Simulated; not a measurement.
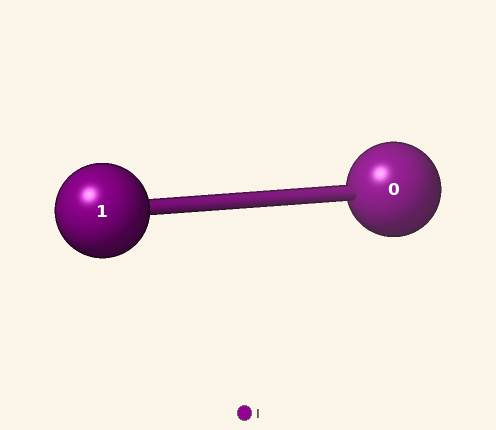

The structure as it stands in the input. Atoms are numbered from 0, in the order of the input.

The calculation was set up as follows.

```yaml
crystal:
  periodic: [false, false, false]
  atoms:
    - {symbol: I, position_ang: [-0.000000, -0.000000, 0.004716]}
    - {symbol: I, position_ang: [0.000000, 0.000000, 2.660294]}
basis:
  gaussian: {orbitals: def2-SVP}
hamiltonian: {xc: {name: BLYP}}
md: {timestep: 1 fs, n_steps: 50, ensemble: nvt_langevin, temperature: 300, initial_velocities: maxwell_boltzmann, friction: 0.01, seed: 780}
```

Command:

```sh
dft run in.yaml --threads 4 --pin off --events-out ev --progress --plain --max-ram 10444MiB
```

Output (its end):

```
mean field -16199.03617416 eV, -595.3035992993 hartree, gradient 7.6e-6 eV, S^2 0.000000; 1 other end points of the search recorded, 0 dependent functions left out
the calculation of the forces begins
reference -16199.03642109 eV, -595.3036083739 hartree; 25, 25 occupied and 27, 27 virtual orbitals, 632 factors
md step    50: t =    50.00 fs  T =   326.2 K  F+E_penalty+E_count = -16199.03617416 eV  E_kin = 0.084329 eV  (25 SCF iters)
Total energy: -16199.03642109 eV, -595.3036083739 hartree
Atom 0 at     0.040070     0.072463    -0.027477 Å, force    -0.000420    -0.001046     0.037669 eV/Å
Atom 1 at     0.009248    -0.004220     2.734022 Å, force     0.000420     0.001046    -0.037669 eV/Å
Dipole moment:    -0.000000     0.000000    -0.000000 e Å
```

The calculation finished and met its thresholds.

The calculation behind this (2 atoms in its input) took 13 s of wall time on 4 threads of Arm Neoverse V2. The host was shared, so the time is rough. The program was a development build.
